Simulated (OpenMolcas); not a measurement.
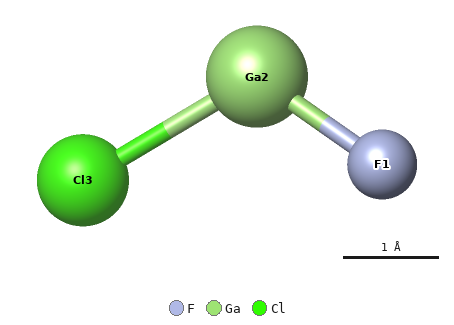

The structure (ball-and-stick view, seen at a tilt; atoms are numbered from 1 in the order of the input). Sticks mark near contacts. Bond lengths as drawn: Cl–Ga 2.18 Å and F–Ga 1.77 Å.

GaClF: excited-state calculation (part 1 of 2)

GaClF, multiplicity 2, SMILES [F][Ga][Cl], computed with CASPT2/def2-SVP (OpenMolcas 26.06).

The atoms were displaced at random from an optimised geometry.

**Input**
```
* ClFGa CASPT2

&GATEWAY
  Coord
  3
  angstrom
  F       -1.421830       0.299084      -0.755784
  Ga       0.081083       0.672074       0.094352
  Cl       1.327392      -1.020481       0.658836
  Basis=def2-SVP
  Group=NoSym

&SEWARD

&RASSCF
  FileOrb=$CurrDir/step2.RasOrb
  Spin=2
  Nactel=3 0 0
  Inactive=27
  Ras2=3
  CIRoot=2 2 1
  OrbListing=Nothing
  OrbAppear=Compact

&CASPT2
  XMultistate=all
  Imaginary=0.1
```

Run on 1 thread of Intel Xeon @ 2.90GHz (Ice Lake), 64 GiB of memory available, shared host.

Launched with:
```bash
export MOLCAS_MEM=1860
pymolcas step3.inp > step3.log
```

**The program's output**
```
--- Start Module: gateway ---

                                              &GATEWAY

                       available to each process: 1.9 GB of memory, 1 thread

++    Symmetry information:
      ---------------------

                    Character Table for C1

                             E
                    a        1  x, y, xy, Rz, z, xz, Ry, yz, Rx, I
--

++    Basis set information:
      ----------------------

      Basis set label: F.DEF2-SVP.........

      Electronic valence basis set:
      ------------------
      Associated Effective Charge   9.000000 au
      Associated Actual Charge      9.000000 au
      Nuclear Model: Point charge

      Shell  nPrim  nBasis  Cartesian Spherical Contaminant
         s       7       3        X
         p       4       2        X
         d       1       1                 X

      Basis set label: GA.DEF2-SVP.........

      Electronic valence basis set:
      ------------------
      Associated Effective Charge  31.000000 au
      Associated Actual Charge     31.000000 au
      Nuclear Model: Point charge

      Shell  nPrim  nBasis  Cartesian Spherical Contaminant
         s      14       5        X
         p      10       4        X
         d       6       3                 X

      Basis set label: CL.DEF2-SVP.........

      Electronic valence basis set:
      ------------------
      Associated Effective Charge  17.000000 au
      Associated Actual Charge     17.000000 au
      Nuclear Model: Point charge

      Shell  nPrim  nBasis  Cartesian Spherical Contaminant
         s      10       4        X
         p       7       3        X
         d       1       1                 X
--

++    Molecular structure info:
      -------------------------

                    ************************************************
                    **** Cartesian Coordinates / bohr, angstrom ****
                    ************************************************

     Center  Label                x              y              z                     x              y              z
        1      F1              -2.686869       0.565187      -1.428225             -1.421830       0.299084      -0.755784
        2      GA2              0.153225       1.270036       0.178299              0.081083       0.672074       0.094352
        3      CL3              2.508407      -1.928430       1.245020              1.327392      -1.020481       0.658836

                    ***************************************
                    *    InterNuclear Distances / bohr    *
                    ***************************************

               1 F1            2 GA2           3 CL3
    1 F1       0.000000
    2 GA2      3.338243        0.000000
    3 CL3      6.352579        4.112780        0.000000

                    *******************************************
                    *    InterNuclear Distances / angstrom    *
                    *******************************************

               1 F1            2 GA2           3 CL3
    1 F1       0.000000
    2 GA2      1.766522        0.000000
    3 CL3      3.361640        2.176389        0.000000
--

            Nuclear Potential Energy            235.79878500 au

--- Stop Module: gateway /rc=_RC_ALL_IS_WELL_ ---

--- Start Module: seward ---

                                              &SEWARD

                       available to each process: 1.9 GB of memory, 1 thread

               SEWARD will generate:
                  Multipole Moment integrals up to order  2
                  Kinetic Energy integrals
                  Nuclear Attraction integrals (point charge)
                  One-Electron Hamiltonian integrals
                  Velocity integrals
                  Orbital angular momentum around (  0.3843   0.2510   0.2335 )
                  Velocity quadrupole around (  0.3843   0.2510   0.2335 )
                  Two-Electron Repulsion integrals

                   Integrals are discarded if absolute value <: 1.00E-14
                   Integral cutoff threshold is set to       <: 1.00E-16

            Nuclear Potential Energy            235.79878500 au

      Basis set specifications :
      Symmetry species         a
      Basis functions           64

--- Stop Module: seward /rc=_RC_ALL_IS_WELL_ ---
--- Module seward spent 1 second ---

--- Start Module: rasscf ---

                                              &RASSCF

                       available to each process: 1.9 GB of memory, 1 thread

      Header of the ONEINT file:
      --------------------------

      OrdInt status: non-squared

      Cartesian coordinates in angstrom:
      -----------------------------------------------------
      No.  Label        X            Y            Z
      -----------------------------------------------------
       1   F1        -1.42183000   0.29908400  -0.75578400
       2   GA2        0.08108300   0.67207400   0.09435200
       3   CL3        1.32739200  -1.02048100   0.65883600
      -----------------------------------------------------
      Nuclear repulsion energy =  235.79878500

++    Wave function specifications:
      -----------------------------

      Number of closed shell electrons          54
      Number of electrons in active shells       3
      Max number of holes in RAS1 space          0
      Max nr of electrons in RAS3 space          0
      Number of inactive orbitals               27
      Number of active orbitals                  3
      Number of secondary orbitals              34
      Spin quantum number                      0.5
      State symmetry                             1
--

++    Orbital specifications:
      -----------------------

      Symmetry species                           1
                                                 a
      Frozen orbitals                            0
      Inactive orbitals                         27
      Active orbitals                            3
      RAS1 orbitals                              0
      RAS2 orbitals                              3
      RAS3 orbitals                              0
      Secondary orbitals                        34
      Deleted orbitals                           0
      Number of basis functions                 64
--

++    CI expansion specifications:
      ----------------------------

      Number of CSFs                             8
      Number of determinants                     9
      Number of root(s) required                 2
      Root chosen for geometry opt.              2
      CI roots used                              1     2
      weights                                0.500 0.500
      highest root included in the CI            2
      max. size of the explicit Hamiltonian      8
--

++    Optimization specifications:
      ----------------------------

      RASSCF algorithm: Conventional
      Maximum number of macro iterations       200
      Maximum number of SX iterations          100
      Threshold for RASSCF energy            1.000E-08
      Threshold for max MO rotation          1.000E-01
      Threshold for max BLB element          1.000E-04
      Level shift parameter                  5.000E-01
      Make Quasi-Newton update
--

      The MO-coefficients are taken from the file:
      step2.RasOrb
      Title: RASSCF average (pseudo-natural) orbitals

      Total molecular charge    0.00

      ************************************************************************************************************************
      *                                            Wave function control section                                             *
      ************************************************************************************************************************

                                         RASSCF iterations: Energy and convergence statistics
                                         ----------------------------------------------------

          iter iter root      energy       change     param      element    value   shift minimum  type update hh:mm:ss
 Nr of preliminary CI iterations:   1
      Total energies have been shifted. Add                -2000.00 au
        1   1    5    0  -481.71534653    0.00E+00   5.33E-03    1  40 1  8.57E-03*  0.28   0.00    SX    NO    0:00:00
        2   1    5    0  -481.71553015   -1.84E-04*  3.98E-03   27  35 1 -2.01E-03*  0.28   0.00    SX    NO    0:00:00
        3   1    5    0  -481.71557214   -4.20E-05*  3.04E-03   27  35 1 -1.14E-03*  0.28   0.00    SX    NO    0:00:00
        4   1    5    0  -481.71558790   -1.58E-05* -2.92E-03   27  29 1  6.93E-04*  0.28   0.00    SX    NO    0:00:00
        5   1    4    0  -481.71559535   -7.45E-06* -4.32E-03   27  29 1  5.57E-04*  0.28   2.50    LS   YES    0:00:00
        6   1    4    0  -481.71560157   -6.22E-06* -5.85E-03   17  59 1  3.99E-04*  0.28   1.55    QN   YES    0:00:00
        7   1    4    0  -481.71560408   -2.51E-06* -3.58E-03   17  59 1 -2.34E-04*  0.28   1.10    QN   YES    0:00:00
        8   1    4    0  -481.71560480   -7.14E-07* -3.65E-03   27  32 1  1.63E-04*  0.28   1.62    QN   YES    0:00:00
        9   1    4    0  -481.71560516   -3.64E-07* -1.01E-03   24  29 1 -5.16E-05   0.28   1.21    QN   YES    0:00:00
       10   1    4    0  -481.71560520   -3.94E-08* -6.10E-04   24  29 1 -2.51E-05   0.28   1.41    QN   YES    0:00:00
       11   1    3    0  -481.71560521   -1.19E-08* -3.18E-04   27  32 1 -1.81E-05   0.28   1.40    QN   YES    0:00:00
       12   1    3    0  -481.71560522   -3.75E-09  -1.55E-04   27  32 1 -1.21E-05   0.28   1.45    QN   YES    0:00:00
      Convergence after 12 iterations
       13   1    3    0  -481.71560522   -1.39E-09  -1.55E-04   27  29 1  6.91E-06   0.28   1.45    QN   YES    0:00:00

      ************************************************************************************************************************
                                                      Wave function printout:
                       occupation of active orbitals, and spin coupling of open shells (u,d: Spin up or down)
      ************************************************************************************************************************

      Note: transformation to natural orbitals
      has been made, which may change the order of the CSFs.

      printout of CI-coefficients larger than  0.05 for root  1
      energy=   -2481.789378
      conf/sym  111     Coeff  Weight
             1  2u0   0.99707 0.99414
             2  u20   0.05882 0.00346

      printout of CI-coefficients larger than  0.05 for root  2
      energy=   -2481.641833
      conf/sym  111     Coeff  Weight
             3  20u   0.98717 0.97450
             5  02u  -0.08240 0.00679
             6  uud   0.12863 0.01654

      Natural orbitals and occupation numbers for root  1
      sym 1:   1.997231   0.997970   0.004799

      Natural orbitals and occupation numbers for root  2
      sym 1:   1.969541   0.030459   1.000000

      ************************************************************************************************************************
      *                                                    Final results                                                     *
      ************************************************************************************************************************

++    Final optimization conditions:
      ------------------------------

      Average CI energy                           -2481.71560522
      RASSCF energy for state  2                  -2481.64183274
      Super-CI energy                                -0.00000000
      RASSCF energy change                           -0.00000000
      Max change in MO coefficients               8.502E-05
      Max non-diagonal density matrix element    -1.554E-04
      Maximum BLB matrix element                  6.905E-06
      (orbital pair  27,  29 in symmetry   1)
      Norm of electronic gradient            5.009E-02
--

      Final state energy(ies):
      ------------------------

::    RASSCF root number  1 Total energy:  -2481.78937769
::    RASSCF root number  2 Total energy:  -2481.64183274
      Von Neumann Entropy (Root   1) =  0.52333

      Mulliken population analysis for root number:  1
      -----------------------------------------------

++    Molecular charges:
      ------------------

      Mulliken charges per centre
      ---------------------------

                F1      GA2     CL3
      Total    9.5552 30.0803 17.3645

      N-E     -0.5552  0.9197 -0.3645

      Total electronic charge=   57.000000

      Total            charge=   -0.000000
--

      Expectation values of various properties for root number:  1
      -----------------------------------------------------------

++    Molecular properties:
      ---------------------
```

The OpenMolcas run behind this (3 atoms in its input) needed 4.5 s of wall time on one thread of Intel Xeon Platinum 8375C (Ice Lake). The machine was shared with other jobs, which can slow a run.
